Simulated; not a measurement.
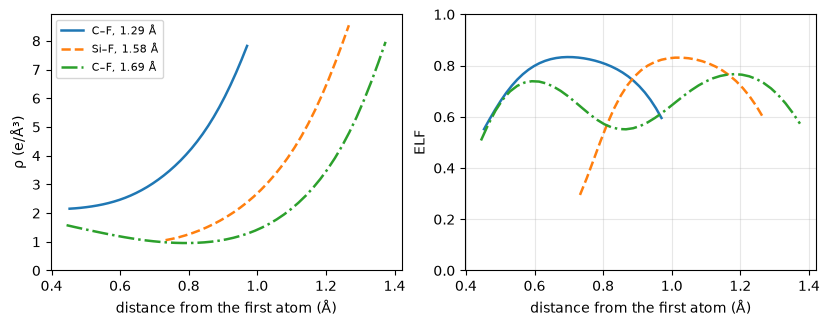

The picture shows: SiF4···CF3 (doublet). Electron density and ELF along straight lines between neighbouring atoms. The curves leave out the atomic cores.

A transition-state structure; geometry: PBE0-D4/def2-TZVP.

All numbers below come from UKS PBE0-D4/def2-TZVPP.

Input

```
crystal:
  periodic: [false, false, false]
  atoms:
    - {symbol: F, position_ang: [-0.598335, -0.137664, 0.175151]}
    - {symbol: Si, position_ang: [-0.373759, 0.496872, -1.589367]}
    - {symbol: F, position_ang: [0.725455, -0.577897, -1.971552]}
    - {symbol: F, position_ang: [-1.114661, 0.852832, -2.952514]}
    - {symbol: F, position_ang: [0.387236, 1.818036, -1.160789]}
    - {symbol: C, position_ang: [0.130507, -0.548721, 1.644623]}
    - {symbol: F, position_ang: [0.138162, -1.842217, 1.685572]}
    - {symbol: F, position_ang: [1.319042, -0.039676, 1.605480]}
    - {symbol: F, position_ang: [-0.613447, -0.021465, 2.563396]}
basis:
  gaussian: {orbitals: def2-TZVPP}
magnetization: {spin_polarized: true, initial_magnetization: 1}
hamiltonian: {xc: pbe0, dispersion: d4}
output: {orbitals: {seedname: orbitals}}
```

Run with:

```sh
dft run in.yaml --threads 4 --pin off --events-out ev --progress --plain --max-ram 66560MiB --backend cpu
```

What can be read from the curves?

Answer. C–F (1.29 Å): ρ at the midpoint is about 2.7 e/Å³; the ELF peaks at about 0.85 between the atoms; a polar covalent bond.
Si–F (1.58 Å): ρ is about 1.2 e/Å³ halfway; the ELF peaks at about 0.85 in the valence shell of F, 0.6 Å from its nucleus, and is about 0.50 at the midpoint.
C6···F1 (1.69 Å): the density falls to about 0.96 e/Å³ on the way; the ELF peaks at about 0.75 in the valence shell of F, 0.5 Å from its nucleus, and is about 0.55 at the midpoint.

Cost: the PBE0-D4/def2-TZVPP run behind this (9 atoms in its input) took 8 s of wall time on 4 threads of AMD EPYC 7R13. The host was shared, and the program was a development build.
